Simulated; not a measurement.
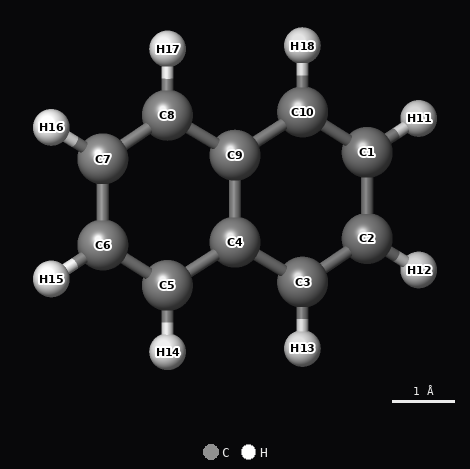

Figure 1. The input geometry of run A (ball-and-stick view, seen at a tilt; atoms are numbered from 1 in the order of the input). Bond lengths as drawn: C–C 1.37 to 1.42 Å and C–H 1.08 to 1.09 Å.

**C10H8: a changed input and its effect**

System: C10H8, charge +1, multiplicity 2.
Method of run A: UKS PBE0-D4/def2-TZVPP.

The geometry comes from this level: PBE0-D4/def2-TZVP. Text and figures count atoms from 1; the logs count them from 0 in places.

**Input, run A**
```yaml
crystal:
  periodic: [false, false, false]
  atoms:
    - { symbol: C, position_ang: [2.25935724, 1.10864048, -0.04971616] }
    - { symbol: C, position_ang: [2.50173371, -0.27593308, 0.0379206] }
    - { symbol: C, position_ang: [1.45727407, -1.15701694, 0.08368142] }
    - { symbol: C, position_ang: [0.12233362, -0.69875736, 0.04421389] }
    - { symbol: C, position_ang: [-0.97761696, -1.58287568, 0.08970074] }
    - { symbol: C, position_ang: [-2.25933276, -1.1086352, 0.04970945] }
    - { symbol: C, position_ang: [-2.50170909, 0.27593738, -0.03794363] }
    - { symbol: C, position_ang: [-1.45724965, 1.15702289, -0.08367696] }
    - { symbol: C, position_ang: [-0.12230921, 0.69876327, -0.04420972] }
    - { symbol: C, position_ang: [0.97764142, 1.58288101, -0.08970665] }
    - { symbol: H, position_ang: [3.09524922, 1.79782296, -0.08539384] }
    - { symbol: H, position_ang: [3.52208316, -0.64046127, 0.06901709] }
    - { symbol: H, position_ang: [1.64040095, -2.22435148, 0.15124509] }
    - { symbol: H, position_ang: [-0.78727972, -2.64895173, 0.15720591] }
    - { symbol: H, position_ang: [-3.0952245, -1.79781895, 0.08536817] }
    - { symbol: H, position_ang: [-3.52205892, 0.64046885, -0.06898888] }
    - { symbol: H, position_ang: [-1.64037693, 2.22436031, -0.15119432] }
    - { symbol: H, position_ang: [0.78730436, 2.64895452, -0.15725221] }
magnetization:
  spin_polarized: true
  initial_magnetization: 1
total_charge: 1
basis:
  gaussian: { orbitals: def2-TZVPP }
hamiltonian:
  xc: pbe0
  dispersion: d4
```

Command:
```bash
dft run input.yaml --threads 8 --pin off --max-ram 22528MiB --backend cpu --events-out ev --progress --plain --runs-dir out
```

Hardware: 8 threads of Intel Xeon @ 2.50GHz (Skylake/Cascade Lake), 189 GiB of memory available, shared host.

**Output (run A)**
```
Engine: dft, x86_64-unknown-linux-gnu
Functional definition: PBE0
  parameter a = 0.25
  parameter kappa = 0.804
  parameter beta = 0.06672455060314922
  exchange = (1 - a)*pbe_x(kappa = kappa, mu = beta*pi^2/3) + a*exact_x
  correlation = pbe_c(beta = beta)
2272 factors; their error is unknown
mean field evaluation 1: about -10468.3187 eV, gradient 5.6e1 eV
mean field evaluation 2: about -10465.3257 eV, gradient 6.1e1 eV
mean field evaluation 4: about -10483.5951 eV, gradient 5.2e0 eV
mean field evaluation 8: about -10483.7148 eV, gradient 6.2e-1 eV
mean field evaluation 16: about -10483.7160 eV, gradient 2.6e-3 eV
mean field evaluation 32: about -10483.6988 eV, gradient 1.4e0 eV
mean field -10483.71603401 eV, -385.2694581319 hartree, gradient 7.3e-6 eV, S^2 0.766225; 2 other end points of the search recorded, 0 dependent functions left out
reference -10483.71606999 eV, -385.2694594541 hartree; 34, 33 occupied and 388, 389 virtual orbitals, 2272 factors
Total energy: -10484.18323118 eV, -385.2866273114 hartree
```

For run B the input was changed thus:
```diff
-  xc: pbe0
-  dispersion: d4
+  xc: { name: wB97M-V }
```

What does this change do to the results?

The total energies belong to different models, so their difference says nothing on which is more stable or more accurate. The functional changes from PBE0 to wB97M-V. On the same kind of shared host run B took about 3.5 times as long.

**Output (run B)**
```
Engine: dft, x86_64-unknown-linux-gnu
Functional definition: wB97M-V
  parameter omega = 0.3/bohr
  parameter cx = 0.15
  parameter cx01 = 1.007
  parameter cx10 = 0.259
  parameter css00 = 0.443
  parameter css04 = -1.437
  parameter css10 = -4.535
  parameter css20 = -3.390
  parameter css43 = 4.278
  parameter cos00 = 1.000
  parameter cos10 = 1.358
  parameter cos20 = 2.924
  parameter cos21 = -8.812
  parameter cos60 = -1.390
  parameter cos61 = 9.142
  parameter b = 6.0
  parameter c = 0.01
  gx(w, u) = 1 - cx + cx01*u + cx10*w
  gss(w, u) = css00 + css04*u^4 + css10*w + css20*w^2 + css43*w^4*u^3
  gos(w, u) = cos00 + cos10*w + (cos20 + cos21*u)*w^2 + (cos60 + cos61*u)*w^6
  exchange = spin_sum(e_x_unif_sr(omega)*gx(b97_w, b97_u_x)) + cx*exact_x_sr(omega) + exact_x_lr(omega)
  correlation = spin_sum(e_c_pw_mod_same_spin*gss(b97_w, b97_u_same))
      + integral(e_c_pw_mod_opposite_spin*gos(b97_w_opposite, b97_u_opposite)) + vv10(b, c)
2272 factors; their error is unknown
551 factors; integrals over basis functions are off by at most 7.7e-6 eV
mean field evaluation 1: about -10482.6035 eV, gradient 4.4e1 eV
mean field evaluation 2: about -10487.7770 eV, gradient 3.0e1 eV
mean field evaluation 4: about -10492.0225 eV, gradient 2.0e0 eV
mean field evaluation 8: about -10492.0650 eV, gradient 1.0e-1 eV
mean field evaluation 16: about -10492.0269 eV, gradient 3.4e-4 eV
mean field evaluation 32: about -10490.8301 eV, gradient 6.6e0 eV
mean field -10492.02685214 eV, -385.5748750648 hartree, gradient 1.3e-5 eV, S^2 0.775838; 4 other end points of the search recorded, 0 dependent functions left out
reference -10492.02690802 eV, -385.5748771185 hartree; 34, 33 occupied and 388, 389 virtual orbitals, 2272 factors
Total energy: -10492.02690802 eV, -385.5748771185 hartree
```

**The two runs side by side**

```csv
quantity,run A,run B
outcome,converged,converged
total energy (hartree),−385.286627,−385.574877
⟨S²⟩,0.766,0.776
basis functions,422,422
wall time (shared host),39 s,2.3 min
```
